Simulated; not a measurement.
Rf²⁺: atomic calculation

- system: Rf²⁺ (Z = 104, 102 electrons) in the configuration [Rn] 5f14 7s2.
- method: scalar-relativistic Kohn-Sham, LDA (Slater exchange, Perdew-Wang correlation), spin-unpolarised, spherical densities, finite nucleus (the in-house radial solver)

### The input
```
Z 104
configuration [Rn] 5f14 7s2
relativity scalar-relativistic
functional lda,pw
spin unpolarised
nucleus finite rms 5.9532 fm
c 137.035999084
```

Energies in input and log are in hartree, lengths in bohr (the nuclear radius in fm).

The run was one of a batch that the task file lists, launched with:
```bash
python <driver script> task.json out
```

### Log
```
1s      1   2.0000       -5789.91018606
2s      1   2.0000       -1138.37955189
2p      1   6.0000        -897.64596280
3s      1   2.0000        -298.81529505
3p      1   6.0000        -233.76300406
3d      1  10.0000        -187.73413234
4s      1   2.0000         -81.90065118
4p      1   6.0000         -60.76718867
4d      1  10.0000         -43.23625618
4f      1  14.0000         -25.95847858
5s      1   2.0000         -19.94648573
5p      1   6.0000         -13.05619445
5d      1  10.0000          -6.92258892
5f      1  14.0000          -1.34250735
6s      1   2.0000          -3.54305359
6p      1   6.0000          -1.92092563
7s      1   2.0000          -0.75936045
Etot -38441.938211281784
Ekin 48059.83108948065
Encl -99887.66263875537
Eh 13959.899018891476
Exc -574.005680898537
err 1.308645030032484e-08
it 15
```

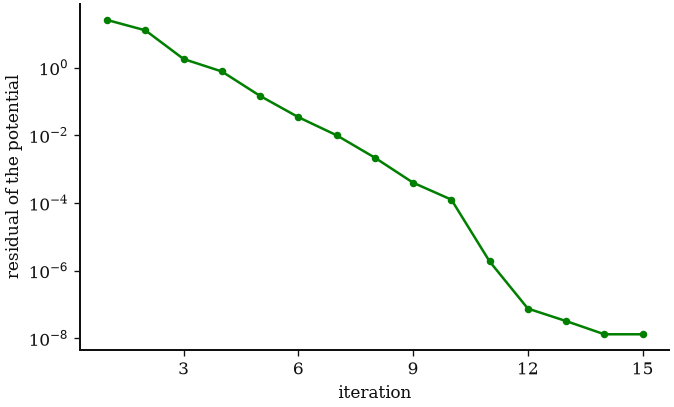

Convergence: residual of the potential against the iteration. The residual falls almost steadily, with no more than small rises or pauses. It goes from 26 to 1.3×10⁻⁸ in 15 steps.

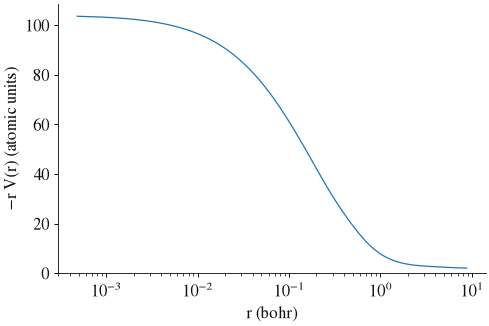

The screened charge −r V(r) of the Kohn-Sham potential. Close to the nucleus it reaches 104, near the nuclear charge 104; inside the finite nucleus, left of the plot, it would fall to zero. It falls through 53, midway between the nuclear and the ionic charge, at r = 0.14 bohr, and stands at 2.05 at the end of the plot (r = 8.8 bohr); the net charge is +2. The exact potential would level off one unit above the net charge.

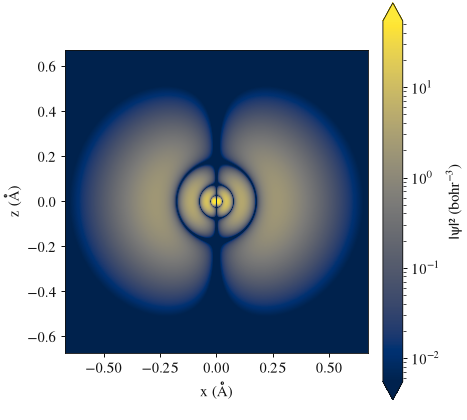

One occupied orbital is shown. In the xz plane through the nucleus, the colour gives |ψ|² on a logarithmic scale. (1 bohr = 0.529 Å.) The radial function comes from the spherical calculation and is multiplied by a real spherical harmonic; the overall sign is chosen so that the largest lobe of P(r) is positive; at the scalar-relativistic level it is the large component. It is 5p(x). It has the nodal plane yz and 3 radial nodes, at r = 0.0506, 0.144 and 0.336 bohr. The outermost maximum of P² lies at 0.569 bohr, ⟨r⟩ = 0.600 bohr, 90 % of the charge lies within 0.851 bohr, and the eigenvalue is −355.3 eV, with 6 electrons in the shell.

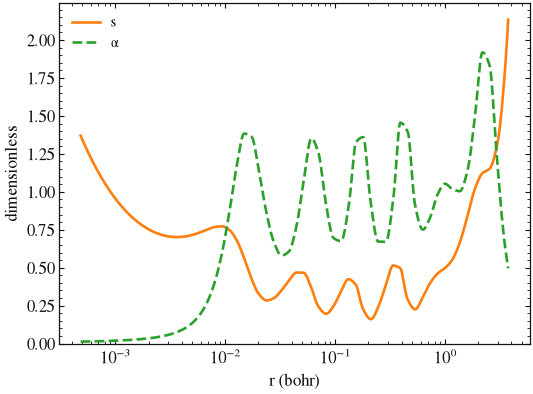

The reduced density gradient s and the kinetic indicator α = (τ − τW)/τunif, the ingredients of GGAs and meta-GGAs. s starts near 1.37 at the inner end, has maxima between the shells at r = 0.0093 bohr (0.77), 0.044 bohr (0.47), 0.13 bohr (0.42) and 0.34 bohr (0.51), and grows in the tail, to 2.1 at 3.7 bohr. α peaks at r = 0.015 bohr (1.4), 0.061 bohr (1.4), 0.18 bohr (1.4), 0.39 bohr (1.5), 0.99 bohr (1.1) and 2.2 bohr (1.9), where shells overlap, and is small where one s orbital dominates.

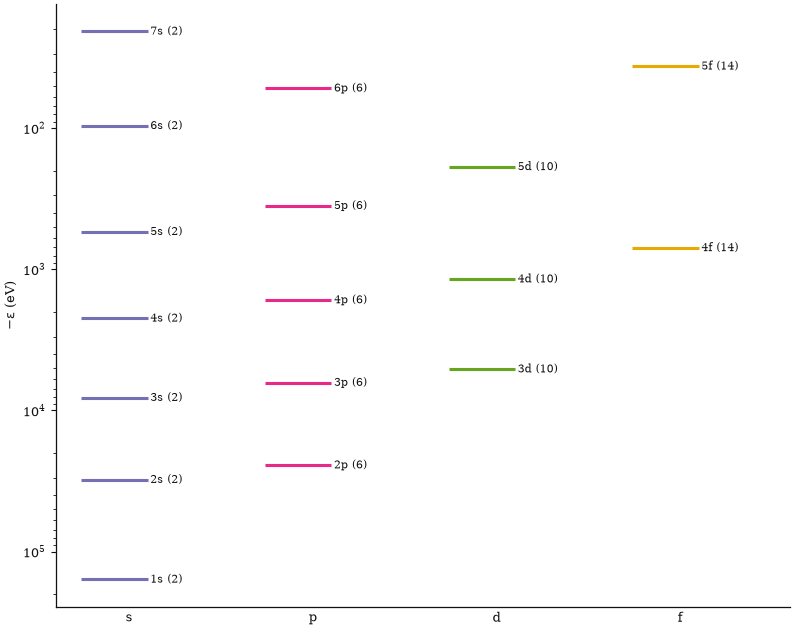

All occupied levels, on a logarithmic scale of binding energy, are drawn by angular momentum (occupations in brackets). The highest occupied level is 7s at −20.7 eV. The highest 3 occupied levels, from the top down, are 7s (−20.7 eV), 5f (−36.5 eV), 6p (−52.3 eV).

### Key numbers

```tsv
quantity	value
outcome	converged
total energy	−38441.9382 hartree
kinetic energy	48059.8311 hartree
electron–nucleus energy	−99887.6626 hartree
Hartree energy	13959.8990 hartree
exchange–correlation energy	−574.005681 hartree
radius at density 0.001 e/bohr³	4.23 bohr
SCF iterations	15
hardware	1 CPU thread, shared host
```

Run time: the run behind this took 0.23 s of wall time on one thread (processor not recorded).
